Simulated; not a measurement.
# Sb: candidate structures, part 4 of 4

2 trial structures of Sb are relaxed, then compared.

DFT PBE, scalar-relativistic, plane waves, PAW. The steps go on from the part before.

## 8. Ranking

What follows sums up all 4 parts. Changes of volume or cell count from the first structure of part 1.

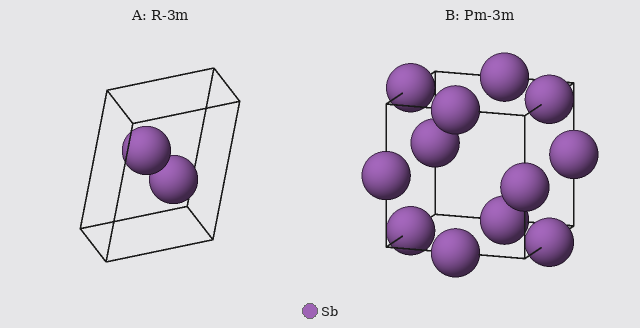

The relaxed structures, one cell each, at one scale.

```
candidate                                         start  space group at the end  atoms  volume (Å³/atom)  energy above the lowest (meV/atom)  gap on the mesh (eV)
        A                         F type (C2/c, No. 15)                    R-3m      2             31.86                                 0.0                  0.00
        B  random cell with space group Fm-3m (No. 225)                   Pm-3m      3             31.96                               237.5                  0.00
```

**Reading.** A (R-3m) is lowest, 237 meV/atom under B. The ranking holds among these candidates alone. Candidate A, B ended in another space group than at the start: C2/c to R-3m, Fm-3m to Pm-3m. Spin-orbit coupling is left out for Sb. Where forces pass 15 eV/Å atoms stand far too close, the PAW spheres overlap strongly and those numbers are rough.

Wall times: PBE single point (4 atoms), 7.4 s; PBE cell relaxation (4 runs, 2 to 6 atoms), 26 s to 4.9 min each. They ran on one thread (processor not recorded). This isn't a like-for-like benchmark. The program was a development build.
